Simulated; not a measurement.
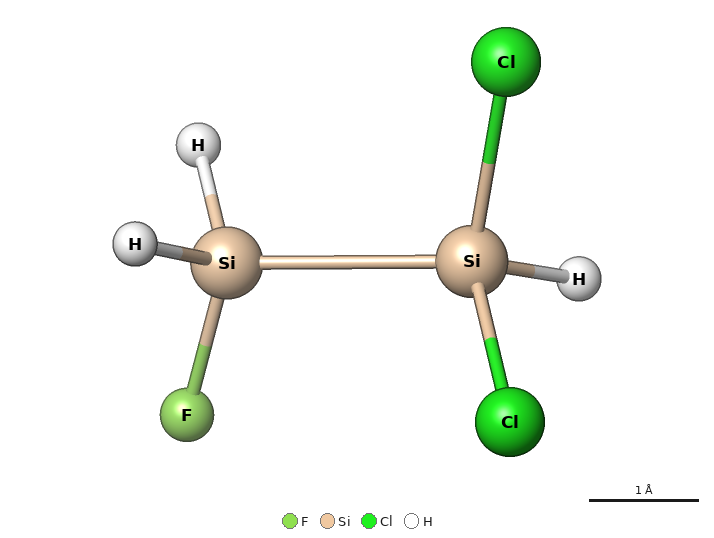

Starting geometry of the run.

Input:

```yaml
crystal:
  periodic: [false, false, false]
  atoms:
    - {symbol: F, position_ang: [-1.637672, 0.864270, -1.425267]}
    - {symbol: Si, position_ang: [-0.295564, 1.031400, -0.566249]}
    - {symbol: Si, position_ang: [0.312969, -1.025541, 0.376644]}
    - {symbol: Cl, position_ang: [-1.157554, -1.677164, 1.644398]}
    - {symbol: Cl, position_ang: [2.031719, -0.654255, 1.437692]}
    - {symbol: H, position_ang: [-0.541471, 2.011649, 0.519463]}
    - {symbol: H, position_ang: [0.779482, 1.515310, -1.468425]}
    - {symbol: H, position_ang: [0.600190, -2.122770, -0.574057]}
basis:
  gaussian: {orbitals: "6-31G*"}
hamiltonian: {xc: {name: revPBE}, dispersion: d4}
md: {timestep: 0.5 fs, n_steps: 50, ensemble: nvt_langevin, temperature: 1500, initial_velocities: maxwell_boltzmann, friction: 0.01, seed: 642}
```

Command:

```sh
dft run in.yaml --threads 4 --pin off --events-out ev --progress --plain --max-ram 10444MiB
```

Output (its end):

```
mean field -43558.53422268 eV, -1600.7466076485 hartree, gradient 2.2e-5 eV, S^2 0.000000; 1 other end points of the search recorded, 0 dependent functions left out
the calculation of the forces begins
reference -43558.53427222 eV, -1600.7466094693 hartree; 37, 37 occupied and 60, 60 virtual orbitals, 1122 factors
md step    50: t =    25.00 fs  T =  1132.5 K  F+E_penalty+E_count = -43559.15540069 eV  E_kin = 1.171136 eV  (28 SCF iters, 3 dispersion substeps)
Total energy: -43559.15545024 eV, -1600.7694373403 hartree
Atom 0 at    -1.630209     0.847225    -1.502562 Å, force    -0.871249     0.035549    -1.365083 eV/Å
Atom 1 at    -0.461497     1.303055    -0.532436 Å, force     1.286333    -1.168618     3.283959 eV/Å
Atom 2 at     0.366666    -0.988797     0.470051 Å, force    -0.175160    -0.364026    -1.475545 eV/Å
Atom 3 at    -1.342522    -1.829930     1.541038 Å, force     1.164455     0.579000    -0.297936 eV/Å
Atom 4 at     2.259054    -0.631380     1.394021 Å, force    -0.764646    -0.112456     0.146858 eV/Å
Atom 5 at    -1.054908     1.931052     0.742853 Å, force     0.121765    -0.061593    -0.642181 eV/Å
Atom 6 at     0.698110     2.164805    -0.957653 Å, force    -0.264460    -0.133475    -0.563748 eV/Å
Atom 7 at     0.761757    -2.205430    -0.535770 Å, force    -0.497037     1.225619     0.913676 eV/Å
Dipole moment:     0.051557     0.451211    -0.350534 e Å
```

The calculation finished and met its thresholds.

Timing: the run behind this (8 atoms in its input) took 44 s of wall time on 4 threads of Intel Xeon at 2.6 GHz. The host was shared, so the time is rough. The program was a development build.
